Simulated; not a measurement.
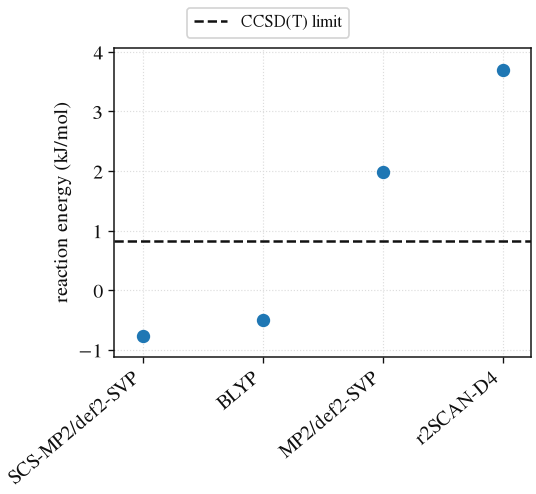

Electronic reaction energy of SnH₃O₃Cl ([OH][Sn]([OH])([OH])[Cl]) + H₂ ([H][H]) → SnH₃O₂Cl ([OH][SnH]([OH])[Cl]) + H₂O (O) (SMILES in brackets) at several levels (functionals in def2-TZVPP unless a basis is named), isolated molecules at PBE0-D4 triple-zeta geometries, minima by their frequencies, no zero-point or thermal terms. The line is frozen-core CCSD(T) at the basis limit (MP2 extrapolated from triple and quadruple zeta, plus CCSD(T) less MP2 in a smaller set). No dispersion term is added to BLYP. The distance of SCS-MP2/def2-SVP and MP2/def2-SVP to the limit includes basis error. Core potentials past Kr.

Question: What do zero-point energy and temperature add?

Answer: Zero-point change 13.4 kJ/mol; at 298.15 K and 1 bar the CCSD(T) limit plus thermal terms gives an enthalpy of reaction of 11.0 and a free energy of 4.4 kJ/mol (harmonic PBE0-D4 modes, ideal gas).

Question: Which level comes closest to the line (CCSD(T) limit), and which misses most?

Answer: Closest MP2/def2-SVP (2.0 kJ/mol), against 0.8 kJ/mol; farthest r2SCAN-D4 (3.7 kJ/mol).

Known limits of this run: outer-core shells are correlated without core-valence functions, which makes the correlated values less sure; spin-orbit coupling is left out, and with Sn it can shift these values.
